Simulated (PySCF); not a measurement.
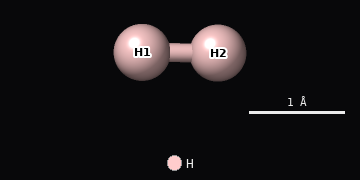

*The starting structure (ball-and-stick view, seen on its broad side; atoms are numbered from 1 in the order of the input).*

Bond lengths as drawn: H–H 0.80 Å.

Geometry relaxation of H2

H2 (hydrogen), computed with PBE0-D3(BJ)/def2-SVP geometry optimisation, gas phase (PySCF 2.14.0).

**Input file**
```
{"job": {"xc": "PBE0", "basis": "def2-SVP", "d3": "d3bj", "grid": 1, "shake": 0.01, "kind": "geom"}, "charge": 0, "multiplicity": 1}
H      0.410080    -0.028950     0.001950
H     -0.392590     0.000140    -0.014070
```

The first line tells a small driver script what to run in PySCF; the rest is the geometry in Å.

Hardware: 1 CPU thread, shared host.

Run as:
```bash
OMP_NUM_THREADS=1 python <driver script> task.json out
```

**Log**
```
step   0  E = -1.16279173  max force = 0.025703
step   1  E = -1.15682543  max force = 0.088035
step   2  E = -1.16341508  max force = 0.019220
step   3  E = -1.16386120  max force = 0.002377
step   4  E = -1.16386896  max force = 0.000188
optimisation converged
```

**Trajectory as extended XYZ (Å, eV, eV/Å), 5 frames, from step=0 to step=4**
```
2
Properties=species:S:1:pos:R:3:forces:R:3 step=0 energy=-31.64118
H     0.4101   -0.0290    0.0019   -1.3217   0.0480  -0.0264
H    -0.3926    0.0001   -0.0141    1.3217  -0.0480   0.0264
2
Properties=species:S:1:pos:R:3:forces:R:3 step=1 energy=-31.47882
H     0.3421   -0.0265    0.0006    4.5269  -0.1638   0.0902
H    -0.3246   -0.0023   -0.0127   -4.5269   0.1638  -0.0902
2
Properties=species:S:1:pos:R:3:forces:R:3 step=2 energy=-31.65814
H     0.3761   -0.0277    0.0013    0.9883  -0.0358   0.0197
H    -0.3586   -0.0011   -0.0134   -0.9883   0.0358  -0.0197
2
Properties=species:S:1:pos:R:3:forces:R:3 step=3 energy=-31.67028
H     0.3906   -0.0282    0.0015   -0.1222   0.0045  -0.0025
H    -0.3731   -0.0006   -0.0137    0.1222  -0.0045   0.0025
2
Properties=species:S:1:pos:R:3:forces:R:3 step=4 energy=-31.67049
H     0.3890   -0.0282    0.0015   -0.0096   0.0004  -0.0002
H    -0.3715   -0.0007   -0.0136    0.0096  -0.0004   0.0002
```

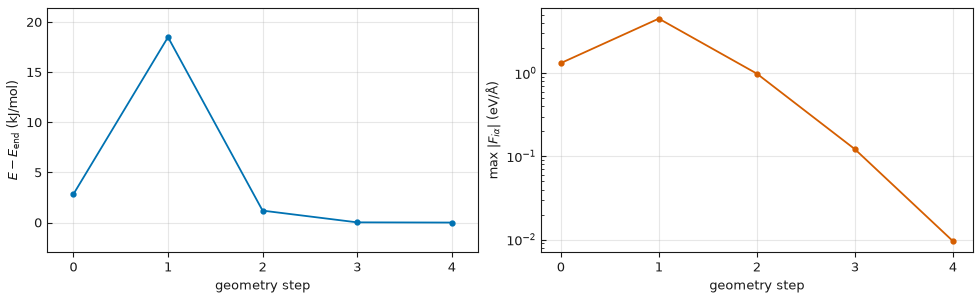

*Progress of the relaxation, step by step (steps are counted from 0).*

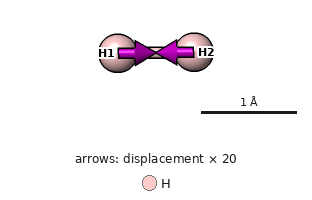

*The starting structure with the displacements as pink arrows, magnified 20 times (ball-and-stick view, seen at a tilt). The two geometries are laid on each other by the best rigid fit.*

After 4 geometry steps the energy has fallen by 2.83 kJ/mol. The largest force component goes from 1.3 to 0.0096 eV/Å. The largest moves after the best rigid fit, 0.021 Å, are those of H1 and H2. Among the contacts that change: H1–H2 0.803 → 0.761 Å. (Atoms are counted from 1 in the order of the input.)

**Summary**

```tsv
quantity	value
outcome	converged
total energy	−1.163869 hartree
dipole moment	0.00 D
point group	Dinfh
wall time	1.2 s
peak memory	0.22 GiB
```

Hardware used: one thread of Arm Neoverse N1. The machine was shared with other jobs.
